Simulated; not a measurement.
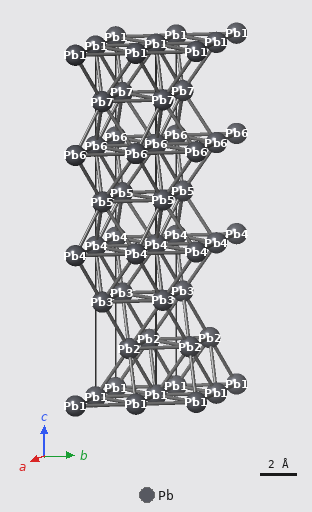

This is the input geometry for a relaxation of a crystal of Pb (a generated structure, set up in P-3m1). A ball-and-stick model of the cell of the calculation, repeated 2 × 2 × 1 with one cell outlined, seen slightly off an axis.

Case: stacking ABCACAC.

Computed with an electronic-structure code, DFT PBEsol, scalar-relativistic, plane waves, PAW.

Input
```yaml
crystal:
  lattice:
    - [3.4724061162, 0.0, 0.0]
    - [-1.7362030581, 3.0071919089, 0.0]
    - [0.0, 0.0, 20.0391374681]
  atoms:
    - { symbol: Pb, position: [0.0, 0.0, 0.0] }
    - { symbol: Pb, position: [0.3333333333, 0.6666666667, 0.1428571429] }
    - { symbol: Pb, position: [0.6666666667, 0.3333333333, 0.2857142857] }
    - { symbol: Pb, position: [0.0, 0.0, 0.4285714286] }
    - { symbol: Pb, position: [0.6666666667, 0.3333333333, 0.5714285714] }
    - { symbol: Pb, position: [0.0, 0.0, 0.7142857143] }
    - { symbol: Pb, position: [0.6666666667, 0.3333333333, 0.8571428571] }
basis:
  ecutwfc: 420
kpoints:
  mp_grid: { grid: [15, 15, 3] }
hamiltonian:
  xc: pbesol
scf:
  occupations: { method: gaussian, width: 0.1 }
output:
  forces: true
  stress: true
  eigenvalues: true
  populations: true
relax:
  adjacent_minimum: "off"
  f_tol: 0.01
  max_steps: 45
  cell: { stress_tol: 0.05 }
```

Run as
```bash
dft run input.yaml --threads 1 --pin off --max-ram 2560MiB --backend cpu --events-out ev --progress --plain --runs-dir out
```

**Where does the relaxation end?**

The largest moves relative to the cell, 0.010 Å, are those of Pb4 and Pb7. Pb4 goes along −c. Cell: a = b 3.472 → 3.470 Å (−0.1 %), c 20.039 → 20.148 Å (+0.5 %). Volume +0.4 %. Some distances before and after: Pb4–Pb5 3.495 → 3.518 Å, Pb1–Pb7 3.495 → 3.506 Å. The space group stays P-3m1 (No. 164). The energy falls by 1.6 meV per cell of the calculation in 2 accepted moves (3 points after the start). Largest force component: 0.022 eV/Å at the start, 0.0034 eV/Å at the end. Pressure: 0.16 GPa at the start and −0.02 GPa at the end. The SCF was repeated once at an unchanged geometry on a basis and grid sized afresh for the cell, which shifted the energy by 0.1 meV per cell of the calculation at most.

Final geometry:

```
CELL_PARAMETERS angstrom
3.46968 0.00000 0.00000
-1.73484 3.00483 0.00000
0.00000 0.00000 20.14785
ATOMIC_POSITIONS crystal
Pb 0.00000 0.00000 0.00048
Pb 0.33333 0.66667 0.14286
Pb 0.66667 0.33333 0.28523
Pb 0.00000 0.00000 0.42807
Pb 0.66667 0.33333 0.57163
Pb 0.00000 0.00000 0.71408
Pb 0.66667 0.33333 0.85765
```

The PBEsol cell relaxation behind this (7 atoms in its input) needed 3.3 min (wall time) on one thread of Intel Xeon Platinum 8259CL (Skylake/Cascade Lake), with a peak memory of 0.99 GiB. The host was shared, and the program was a development build.
